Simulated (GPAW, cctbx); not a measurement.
# How far are the atoms of Li2ScBr4 from free atoms?

Aim: compute the bonding part of the density of Li2ScBr4, find which reflections carry it, and see how it biases an ordinary refinement.

The start was made by putting kin elements into a known structure type; the compound need not exist, or be stable, in this form. All numbers below are calculated.

### 1. Relax the structure

The density hangs on the geometry, so cell and atoms are relaxed first, with the symmetry held. The cutoff is set higher than for the density because stress converges slowly with plane waves.

Settings: GPAW 26.7.0, PBE, 670 eV, 3×3×3 k-points, Fermi–Dirac width 0.05 eV, BFGS to 0.03 eV/Å.

```text
cell
1.0
     5.679000000    0.000000000    0.000000000
     0.000000000    5.679000000    0.000000000
    -2.839500000   -2.839500000    5.890000000
Br Sc Li
4 1 2
Direct
0.000000000 0.500000000 0.000000000
0.500000000 0.000000000 0.000000000
0.236800000 0.236800000 0.473600000
0.763200000 0.763200000 0.526400000
0.000000000 0.000000000 0.000000000
0.250000000 0.750000000 0.500000000
0.750000000 0.250000000 0.500000000
```

```console
$ OMP_NUM_THREADS=1 mpirun -n 4 gpaw python run.py > gpaw.log
```

```text
BFGS:    0      -24.991272        0.491072
BFGS:    1      -24.999424        0.481182
BFGS:    2      -25.120367        0.247409
BFGS:    3      -25.143382        0.345365
BFGS:    4      -25.147055        0.312396
BFGS:    5      -25.169893        0.058690
BFGS:    6      -25.171827        0.022805
cell  5.4353 5.4353 6.9417  113.05 113.05 90.00
volume 170.778 A^3, largest force 0.008 eV/A, largest stress 0.15 GPa
```

After 6 steps the volume has changed by -10.1 % and the energy by -0.181 eV; the largest stress left is 0.15 GPa. It took 67 s on 4 cores of Arm Neoverse V2 (shared host), peak memory 1.1 GiB.

Relaxed structure: I4/mmm (no. 139), a = 5.4353 Å, b = 5.4353 Å, c = 11.5613 Å, α = 90.00°, β = 90.00°, γ = 90.00°.

```
atom  mult.  x    y       z
 Br1      4  0  1/2       0
 Br2      4  0    0  0.2402
 Sc1      2  0    0       0
 Li1      4  0  1/2     1/4
```

### 2. The all-electron density

X-rays see the whole electron density, so the PAW density is rebuilt with its core regions. Subtracting spherical free atoms from the same code cancels the cores and leaves the deformation density Δρ, the part due to bonding.

Settings: PBE, 550 eV, 4×4×4 k-points, Fermi–Dirac width 0.05 eV; primitive cell of 7 atoms.

```console
$ OMP_NUM_THREADS=1 mpirun -n 4 gpaw python run.py > gpaw.log
```

```text
|iter:   1|       0s |  -25.008914 | +0.11 |       |
|iter:   2|       1s |  -25.048486 | -1.44 | -1.39 |
|iter:   3|       3s |  -25.102491 | -1.88 | -1.43 |
...
|iter:   9|      11s |  -25.093504c| -6.25 | -4.25c|
|iter:  10|      12s |  -25.093504c| -7.09 | -4.73c|
|iter:  11|      13s |  -25.093504c| -8.16c| -5.45c|
```

```text
gpts.py:43: UserWarning: Initial realspace grid (30,30,40) inconsistent with symmetries.
gpts.py:43: UserWarning: Initial realspace grid (30,30,40) inconsistent with symmetries.
gpts.py:43: UserWarning: Initial realspace grid (30,30,40) inconsistent with symmetries.
gpts.py:43: UserWarning: Initial realspace grid (30,30,40) inconsistent with symmetries.
gpts.py:70: UserWarning: Using symmetrized grid: (40,40,40).
gpts.py:70: UserWarning: Using symmetrized grid: (40,40,40).
gpts.py:70: UserWarning: Using symmetrized grid: (40,40,40).
gpts.py:70: UserWarning: Using symmetrized grid: (40,40,40).
grid (80, 80, 80)  electrons 167.000  moved by bonding 0.907 e
deformation density beyond 0.5 A of the nuclei: max 0.127, min -0.124 e/A^3
atom        x       y       z   Voronoi charge  moment
Br1    0.0000  0.5000  0.0000     -0.094       0.00
Br2    0.5000  0.0000  0.0000     -0.094       0.00
Br3    0.2402  0.2402  0.4805     -0.116       0.00
Br4    0.7598  0.7598  0.5195     -0.116       0.00
Sc5    0.0000  0.0000  0.0000      0.136       0.00
Li6    0.2500  0.7500  0.5000      0.141       0.00
Li7    0.7500  0.2500  0.5000      0.141       0.00
mean inner potential of superposed free atoms 12.310 V
total magnetic moment 0.000 muB
```

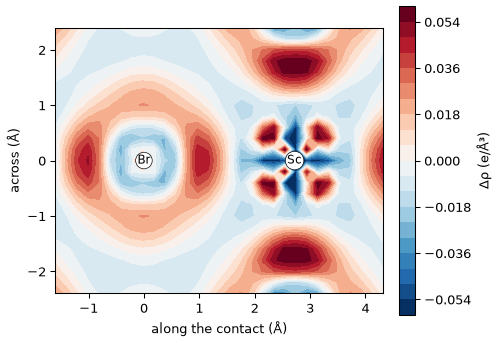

Deformation density in a plane through the shortest contact of the Br atom at the origin; red gains electrons, blue loses them.

Br gains most (-0.10 e) and Li loses most (+0.14 e), in averages over each element's sites, as electronegativity suggests. Such charges fall far short of formal ones, since overlapping free atoms already put density on their neighbours. Along the shortest contact from the Br atom at the map's origin, Br–Sc at 2.72 Å, Δρ is +0.03 e/Å³ at the midpoint and highest, +0.05, 1.07 Å from Br (points within 0.5 Å of a nucleus left out): little piles up between the atoms. At the midpoints of other shortest contacts it is +0.02 (Br–Li, 2.72 Å) e/Å³. Point values carry grid noise of about 0.01 e/Å³. The run needed 11 iterations, 21 s.

### 3. Structure factors

The Fourier components of Δρ, added to those of the free atoms, give the static X-ray structure factors; the Mott–Bethe relation turns them into the Fourier components V of the potential that fast electrons feel.

```text
static structure factors of the conventional cell: F in electrons, V (Mott-Bethe) in volts
   h  k  l      d  |F| table  |F| free   |F| DFT   change   |V| free  |V| DFT  change %
   0  0  2  5.7807    29.346    29.463    29.491    0.028     0.712    0.699     -1.7
   1  0  1  4.9188    44.519    44.594    44.784    0.190     1.941    1.879     -3.2
   1  1  0  3.8433    26.582    26.616    26.737    0.122     0.671    0.647     -3.6
   1  1  2  3.2005   197.029   197.181   197.845    0.664     3.817    3.726     -2.4
   1  0  3  3.1437    11.045    10.998    10.865   -0.133     0.718    0.736      2.5
   0  0  4  2.8903   267.582   267.654   268.487    0.833     6.969    6.876     -1.3
   2  0  0  2.7177   266.129   266.210   266.785    0.575     6.719    6.662     -0.8
   2  0  2  2.4594    23.971    23.930    24.063    0.133     0.578    0.567     -1.9
   2  1  1  2.3787    36.365    36.309    36.410    0.100     1.083    1.075     -0.7
   1  1  4  2.3100    19.287    19.251    19.299    0.049     0.470    0.467     -0.7
   1  0  5  2.1277    59.948    59.916    59.933    0.017     1.476    1.475     -0.1
   2  1  3  2.0559     8.881     8.833     8.759   -0.074     0.430    0.434      1.0
   2  0  4  1.9799   235.242   235.222   234.949   -0.273     4.976    4.991      0.3
   0  0  6  1.9269    27.287    27.288    27.138   -0.151     0.601    0.609      1.3
```

The largest X-ray change is +0.83 e on 004, 0.3 % of |F|. For electrons V goes as (Z − F)/g², so a change of F counts against Z − F, which is small at low angle and wherever the atoms' terms cancel: |V| of 110 moves by -3.6 % (0.67 to 0.65 V) against +0.5 % in |F|. The last three rows still change by up to 0.27 e; the table stops while the angles are still low. The tabulated Hartree–Fock atoms differ from the free DFT atoms by up to 0.15 e, so the choice of reference atom matters too.

### 4. Which functional?

The same geometry is run with other functionals, to see whether the bonding signal is larger than the spread between approximations. Free atoms are LDA for LDA and PBE otherwise. Any other changed setting is in the row's label.

```csv
run,ΔF 004 (e),ΔF 112 (e),ΔF 200 (e),q(Br) (e),moved (e),time
PBE,+0.833,+0.664,+0.575,-0.105,0.907,21 s
LDA,+0.715,+0.545,+0.459,-0.091,0.811,21 s
revPBE,+0.891,+0.738,+0.630,-0.116,1.002,22 s
```

At the base's settings ΔF(004) spans +0.715 to +0.891 e, a spread of 21 % of the PBE value; over the three listed reflections the spread is at most 30 %, so the sign holds and the size hangs on the functional. Times are from shared hosts.

### 5. What a spherical-atom refinement makes of it

Routine crystallography fits spherical atoms. To see the bias, intensities are simulated from tabulated atoms plus the DFT change ΔF, so that bonding alone can misfit (7816 reflections of the full sphere, merged to the counts below, to 0.45 Å, 0.5 % proportional noise plus counting noise, assumed isotropic U as listed, Δρ smeared by the mean U) and refined with cctbx over different ranges.

```csv
range,data,R1,GooF,U Br1 (true 0.007),U Br2 (true 0.007),U Sc1 (true 0.0083),U Li1 (true 0.0129),largest shift (Å),"Δρ max, min (e/Å³)"
all data,615,0.0043,0.97,0.0070,0.0070,0.0083,0.0133,0.0000,"0.21, -0.20"
"low resolution, d > 0.84",113,0.0028,1.06,0.0070,0.0070,0.0083,0.0133,0.0001,"0.12, -0.10"
"high order, d < 0.75",461,0.0054,0.94,0.0070,0.0070,0.0083,0.0131,0.0000,"0.17, -0.16"
"occupancies free, d > 0.7",184,0.0028,1.00,0.0070,0.0070,0.0084,0.0130,0.0000,"0.15, -0.15"
```

With all data GooF is 0.97, so at this noise the bonding hardly shows; the top residual peak lies 0.88 Å from Br and 1.84 Å from Sc. No U is off by more than 3 s.u. at low resolution. With Br1 held at 1 and the scale free, the other occupancies refine to Br2 1.000(0.001), Sc1 1.004(0.002) and Li1 0.993(0.010), within three s.u. of full.

### 6. Answer

Bonding moves 0.91 e in the primitive cell of Li2ScBr4 and changes the structure factors of the conventional cell in the table above by at most 0.83 e (004, 0.3 %), and among reflections above 2 % of the strongest by up to 1.2 % (103). The shortest bond, Br–Sc, has Δρ = +0.03 e/Å³ at its midpoint. At the base's settings ΔF(004) spans +0.715 to +0.891 e, a spread of 21 % of the PBE value; over the three listed reflections the spread is at most 30 %, so the sign holds and the size hangs on the functional. With all data GooF is 0.97, so at this noise the bonding hardly shows. Limits: static density, frozen cores, no spin–orbit coupling.

[Outputs are excerpts: Python notices, other lines and further rows are left out; steps that failed or that the build refused (PBEsol, TPSS) are not shown.]

[Logs are printed without paths, hosts, clocks, repeated set-up lines and the standing remarks that a program may print on its own settings, such as how far it seeks lower states.]
